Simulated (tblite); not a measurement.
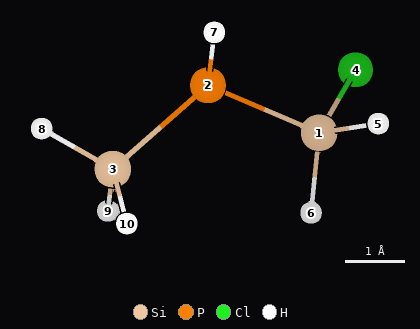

Figure 1. The starting structure (ball-and-stick view, seen at a tilt; atoms are numbered from 1 in the order of the input).

**Geometry relaxation, with input and output: Si₂PH₆Cl (part 1 of 2)**

Si₂PH₆Cl, computed with GFN2-xTB geometry optimisation, gas phase (tblite 0.8.0).

**The input**
```
{"job": {"kind": "relax", "xc": "GFN2-xTB", "basis": "xTB"}, "charge": 0, "multiplicity": 1}
Si    -0.163461    -1.411036    -1.277315
P      1.285497    -1.338365     0.354696
Si     1.440588     0.574511     1.368950
Cl     0.837826    -1.982626    -3.082381
H     -1.173529    -2.384695    -1.008804
H     -0.761627    -0.142675    -1.463037
H      1.312531    -2.465606     1.151579
H      2.565888     0.556634     2.235554
H      1.582398     1.593745     0.426054
H      0.248674     0.829106     2.133629
```

The first line tells a small driver script what to run in tblite; the rest is the geometry in Å.

Launch command:
```bash
OMP_NUM_THREADS=1 python <driver script> task.json out
```

**Log**
```
step      E/eV     max force
  0    -370.35589    1.665
  1    -370.51683    1.347
  2    -370.67908    1.222
  3    -370.72842    1.046
  4    -370.81589    1.132
  5    -370.86362    0.770
  6    -370.90240    0.645
  7    -370.93128    0.552
  8    -370.95249    0.455
  9    -370.96513    0.341
 10    -370.97375    0.290
 11    -370.98083    0.276
 12    -370.99104    0.418
 13    -371.00326    0.451
 14    -371.01483    0.362
 15    -371.02470    0.323
 16    -371.03148    0.238
 17    -371.03472    0.141
 18    -371.03640    0.139
 19    -371.03800    0.122
 20    -371.04026    0.184
 21    -371.04304    0.252
 22    -371.04562    0.211
 23    -371.04690    0.092
 24    -371.04720    0.041
 25    -371.04737    0.044
 26    -371.04761    0.046
 27    -371.04791    0.058
 28    -371.04831    0.055
 29    -371.04870    0.056
 30    -371.04903    0.051
 31    -371.04928    0.057
 32    -371.04953    0.071
 33    -371.04989    0.075
 34    -371.05046    0.075
 35    -371.05125    0.084
 36    -371.05202    0.069
 37    -371.05250    0.057
 38    -371.05275    0.040
 39    -371.05294    0.044
 40    -371.05324    0.051
 41    -371.05364    0.061
 42    -371.05401    0.048
 43    -371.05422    0.024
 44    -371.05430    0.021
 45    -371.05434    0.023
 46    -371.05440    0.023
 47    -371.05451    0.039
 48    -371.05468    0.052
 49    -371.05487    0.044
 50    -371.05499    0.024
 51    -371.05504    0.019
 52    -371.05508    0.020
 53    -371.05515    0.036
 54    -371.05532    0.056
 55    -371.05566    0.071
 56    -371.05622    0.070
 57    -371.05678    0.063
 58    -371.05723    0.055
 59    -371.05773    0.096
 60    -371.05858    0.155
 61    -371.06044    0.235
 62    -371.06344    0.274
 63    -371.06681    0.206
 64    -371.06762    0.259
 65    -371.06333    0.455
 66    -371.07417    0.086
 67    -371.07547    0.088
 68    -371.07784    0.240
 69    -371.08112    0.155
 70    -371.08365    0.133
 71    -371.08752    0.204
 72    -371.09140    0.082
 73    -371.09496    0.127
 74    -371.09741    0.057
 75    -371.09855    0.067
 76    -371.09902    0.065
 77    -371.09931    0.066
 78    -371.09960    0.049
 79    -371.09979    0.039
 80    -371.10002    0.036
 81    -371.10030    0.033
 82    -371.10047    0.037
 83    -371.10071    0.032
 84    -371.10088    0.029
 85    -371.10101    0.031
 86    -371.10111    0.028
 87    -371.10121    0.028
 88    -371.10134    0.031
 89    -371.10151    0.049
 90    -371.10174    0.062
 91    -371.10204    0.065
 92    -371.10236    0.051
 93    -371.10263    0.036
 94    -371.10281    0.032
 95    -371.10290    0.026
 96    -371.10297    0.025
 97    -371.10306    0.026
 98    -371.10316    0.026
 99    -371.10330    0.039
100    -371.10353    0.051
101    -371.10393    0.066
102    -371.10454    0.085
103    -371.10529    0.092
104    -371.10620    0.080
105    -371.10693    0.090
106    -371.10758    0.086
107    -371.10847    0.083
108    -371.10920    0.064
109    -371.10937    0.091
110    -371.10975    0.058
111    -371.10993    0.039
112    -371.11017    0.034
113    -371.11025    0.034
114    -371.11041    0.026
115    -371.11048    0.023
116    -371.11053    0.017
117    -371.11056    0.012
118    -371.11058    0.013
119    -371.11059    0.012
120    -371.11060    0.008
121    -371.11061    0.008
122    -371.11062    0.008
```

**Trajectory as extended XYZ (Å, eV, eV/Å), 26 frames, from step=0 to step=122**
```
10
Properties=species:S:1:pos:R:3:forces:R:3 step=0 energy=-370.35589
Si   -0.1635   -1.4110   -1.2773    0.8650  -1.0000  -1.0120
P     1.2855   -1.3384    0.3547    1.1860  -0.6660  -0.5110
Si    1.4406    0.5745    1.3689   -0.6530  -0.6210   0.9260
Cl    0.8378   -1.9826   -3.0824   -0.6560   0.4060   1.2150
H    -1.1735   -2.3847   -1.0088   -0.4150  -0.5390   0.0230
H    -0.7616   -0.1427   -1.4630   -0.2450   0.9320  -0.2000
H     1.3125   -2.4656    1.1516   -0.4620   0.4730  -0.1040
H     2.5659    0.5566    2.2356    0.7140  -0.1570   0.5170
H     1.5824    1.5937    0.4261    0.1540   1.0020  -1.2360
H     0.2487    0.8291    2.1336   -0.4860   0.1690   0.3830
10
Properties=species:S:1:pos:R:3:forces:R:3 step=5 energy=-370.86362
Si   -0.1619   -1.4520   -1.3041    0.2300   0.1590   0.6910
P     1.5090   -1.3708    0.2332    0.0430  -0.0260   0.1710
Si    1.4082    0.5662    1.4061    0.0160  -0.1430  -0.1540
Cl    0.7833   -1.9484   -2.9798    0.0860  -0.1000  -0.3270
H    -1.1979   -2.4338   -1.0175   -0.0290  -0.0450   0.0470
H    -0.7410   -0.1205   -1.4780   -0.0150  -0.0290   0.0240
H     1.2062   -2.4002    1.1522   -0.2140   0.6450  -0.3610
H     2.6104    0.5293    2.2738   -0.3670  -0.0080  -0.1650
H     1.5826    1.6100    0.3607   -0.0950  -0.3050   0.2990
H     0.1759    0.8493    2.1923    0.3440  -0.1470  -0.2250
10
Properties=species:S:1:pos:R:3:forces:R:3 step=10 energy=-370.97375
Si   -0.1223   -1.4481   -1.2352   -0.0830   0.1030  -0.1870
P     1.5925   -1.3601    0.2067   -0.0360  -0.0340  -0.0780
Si    1.4025    0.5241    1.3858    0.1240   0.1070  -0.1270
Cl    0.7620   -1.9477   -2.9734   -0.0230  -0.0380  -0.0550
H    -1.1868   -2.4391   -1.0054    0.2160   0.1340   0.1390
H    -0.7322   -0.1295   -1.4690    0.0360  -0.1170   0.1360
H     1.1214   -2.2798    1.1125   -0.1230   0.0150   0.1330
H     2.5665    0.5164    2.2663    0.0210  -0.0400   0.0800
H     1.5656    1.5731    0.3798   -0.0290   0.0280  -0.0150
H     0.2056    0.8198    2.1707   -0.1020  -0.1590  -0.0240
10
Properties=species:S:1:pos:R:3:forces:R:3 step=15 energy=-371.02470
Si   -0.0814   -1.4219   -1.2699    0.0880  -0.0660   0.0360
P     1.6071   -1.3784    0.1837    0.1310  -0.0760   0.2260
Si    1.4337    0.5202    1.3442   -0.0750  -0.0520   0.1090
Cl    0.7373   -1.9673   -3.0114    0.0060   0.0140  -0.1300
H    -1.0953   -2.3975   -0.9189   -0.1110  -0.1910   0.0970
H    -0.7358   -0.1382   -1.4063   -0.0930   0.2990  -0.0760
H     1.0163   -2.1823    1.1367   -0.0150   0.0070  -0.0430
H     2.5449    0.4925    2.2941    0.0380   0.0120  -0.0480
H     1.5463    1.5905    0.3667    0.0500   0.1390  -0.0690
H     0.2017    0.7114    2.1198   -0.0180  -0.0850  -0.1000
10
Properties=species:S:1:pos:R:3:forces:R:3 step=20 energy=-371.04026
Si   -0.0703   -1.4162   -1.2679   -0.0130   0.0460   0.1190
P     1.6286   -1.3918    0.2077   -0.0690  -0.0600  -0.1590
Si    1.4365    0.5181    1.3367    0.0220   0.1030   0.0110
Cl    0.7222   -1.9605   -3.0308   -0.0420   0.0510   0.0200
H    -1.0766   -2.4111   -0.8849    0.0750   0.0400  -0.0140
H    -0.7348   -0.1130   -1.4061    0.0850  -0.0920  -0.0190
H     0.9824   -2.1648    1.1423   -0.0330  -0.0600   0.0680
H     2.5477    0.4932    2.2893   -0.0050   0.0430  -0.0400
H     1.5517    1.6089    0.3652    0.0200  -0.0400   0.0630
H     0.1876    0.6663    2.0874   -0.0400  -0.0310  -0.0500
10
Properties=species:S:1:pos:R:3:forces:R:3 step=25 energy=-371.04737
Si   -0.0648   -1.4095   -1.2514   -0.0070  -0.0090  -0.0200
P     1.6262   -1.4077    0.2139    0.0210  -0.0120   0.0160
Si    1.4389    0.5196    1.3297    0.0040  -0.0380  -0.0230
Cl    0.6980   -1.9388   -3.0316    0.0020   0.0220  -0.0060
H    -1.0517   -2.4151   -0.8659   -0.0230   0.0050   0.0040
H    -0.7165   -0.1100   -1.4134    0.0050   0.0030   0.0250
H     0.9608   -2.1666    1.1540    0.0140   0.0030   0.0070
H     2.5517    0.5071    2.2770   -0.0060   0.0270   0.0140
H     1.5626    1.6195    0.3754    0.0020  -0.0100  -0.0060
H     0.1696    0.6305    2.0512   -0.0140   0.0100  -0.0130
10
Properties=species:S:1:pos:R:3:forces:R:3 step=30 energy=-371.04903
Si   -0.0641   -1.4134   -1.2491    0.0170   0.0010   0.0190
P     1.6338   -1.4250    0.2146    0.0050   0.0200  -0.0030
Si    1.4400    0.5062    1.3217   -0.0060   0.0470   0.0190
Cl    0.6941   -1.9187   -3.0382   -0.0050   0.0060   0.0070
H    -1.0590   -2.4112   -0.8602    0.0000   0.0040  -0.0160
H    -0.7073   -0.1084   -1.3976   -0.0020   0.0080   0.0260
H     0.9646   -2.1675    1.1637   -0.0030  -0.0320   0.0090
H     2.5449    0.5285    2.2804   -0.0290  -0.0190  -0.0040
H     1.5668    1.6117    0.3744    0.0010  -0.0200  -0.0360
H     0.1609    0.6268    2.0291    0.0220  -0.0150  -0.0230
10
Properties=species:S:1:pos:R:3:forces:R:3 step=35 energy=-371.05125
Si   -0.0575   -1.4149   -1.2373   -0.0310   0.0410   0.0130
P     1.6416   -1.4366    0.2244   -0.0100  -0.0340   0.0520
Si    1.4400    0.5080    1.3128    0.0150  -0.0470  -0.0690
Cl    0.6883   -1.8888   -3.0411   -0.0060   0.0040   0.0350
H    -1.0699   -2.4028   -0.8657    0.0330  -0.0060  -0.0130
H    -0.6966   -0.1028   -1.3580    0.0130  -0.0110   0.0140
H     0.9781   -2.1896    1.1769    0.0310   0.0480  -0.0590
H     2.5244    0.5453    2.2892    0.0220  -0.0150   0.0210
H     1.5738    1.5928    0.3441    0.0080   0.0020  -0.0290
H     0.1526    0.6184    1.9934   -0.0750   0.0190   0.0340
10
Properties=species:S:1:pos:R:3:forces:R:3 step=40 energy=-371.05324
Si   -0.0522   -1.4087   -1.2207    0.0210  -0.0050   0.0070
P     1.6568   -1.4522    0.2307   -0.0100   0.0210  -0.0460
Si    1.4386    0.5007    1.2973   -0.0310  -0.0120   0.0290
Cl    0.6791   -1.8625   -3.0332    0.0140   0.0000  -0.0050
H    -1.0662   -2.3995   -0.8683    0.0140  -0.0230   0.0160
H    -0.6854   -0.0957   -1.3196   -0.0190   0.0450   0.0100
H     0.9819   -2.1892    1.1786   -0.0100  -0.0290   0.0350
H     2.5051    0.5525    2.2961   -0.0050  -0.0110  -0.0180
H     1.5802    1.5727    0.3143    0.0080  -0.0030  -0.0060
H     0.1369    0.6109    1.9638    0.0170   0.0180  -0.0230
10
Properties=species:S:1:pos:R:3:forces:R:3 step=45 energy=-371.05434
Si   -0.0534   -1.4015   -1.2126   -0.0030  -0.0030  -0.0030
P     1.6576   -1.4602    0.2322    0.0030  -0.0050   0.0120
Si    1.4322    0.4949    1.2901    0.0060   0.0080  -0.0030
Cl    0.6798   -1.8434   -3.0279    0.0030   0.0150  -0.0030
H    -1.0589   -2.4041   -0.8679    0.0040   0.0020   0.0110
H    -0.6821   -0.0815   -1.2912   -0.0070  -0.0210  -0.0010
H     0.9932   -2.2033    1.1865   -0.0020   0.0040  -0.0130
H     2.4924    0.5550    2.2937    0.0010  -0.0130   0.0010
H     1.5885    1.5551    0.2956    0.0030  -0.0030   0.0050
H     0.1254    0.6180    1.9404   -0.0060   0.0160  -0.0050
10
Properties=species:S:1:pos:R:3:forces:R:3 step=50 energy=-371.05499
Si   -0.0509   -1.4025   -1.2086    0.0040  -0.0080  -0.0050
P     1.6597   -1.4626    0.2352   -0.0030  -0.0100  -0.0070
Si    1.4297    0.4938    1.2870    0.0000   0.0120   0.0120
Cl    0.6839   -1.8211   -3.0286   -0.0060   0.0050   0.0050
H    -1.0502   -2.4081   -0.8560    0.0010  -0.0140  -0.0100
H    -0.6907   -0.0887   -1.2784   -0.0130   0.0030  -0.0010
H     0.9918   -2.2086    1.1837   -0.0010   0.0040   0.0070
H     2.4887    0.5422    2.2933   -0.0190   0.0030   0.0020
H     1.5963    1.5477    0.2879    0.0150   0.0060   0.0020
H     0.1165    0.6370    1.9235    0.0230  -0.0030  -0.0050
10
Properties=species:S:1:pos:R:3:forces:R:3 step=55 energy=-371.05566
Si   -0.0503   -1.4057   -1.2015   -0.0480   0.0250   0.0130
P     1.6622   -1.4736    0.2384   -0.0020   0.0340   0.0220
Si    1.4327    0.4939    1.2775    0.0260  -0.0290  -0.0600
Cl    0.6790   -1.7882   -3.0295    0.0090  -0.0080  -0.0210
H    -1.0425   -2.4222   -0.8570    0.0120  -0.0080  -0.0170
H    -0.7027   -0.0947   -1.2564    0.0030  -0.0310   0.0090
H     0.9914   -2.2119    1.1920   -0.0010   0.0140  -0.0020
H     2.4682    0.5432    2.3033    0.0400   0.0010   0.0330
H     1.6202    1.5424    0.2760    0.0150  -0.0040   0.0050
H     0.1167    0.6459    1.8962   -0.0550   0.0070   0.0160
```

Timing: the GFN2-xTB geometry optimisation behind this (10 atoms in its input) took 2.3 s of wall time on one thread of Arm Neoverse V2. The host was shared with other jobs.
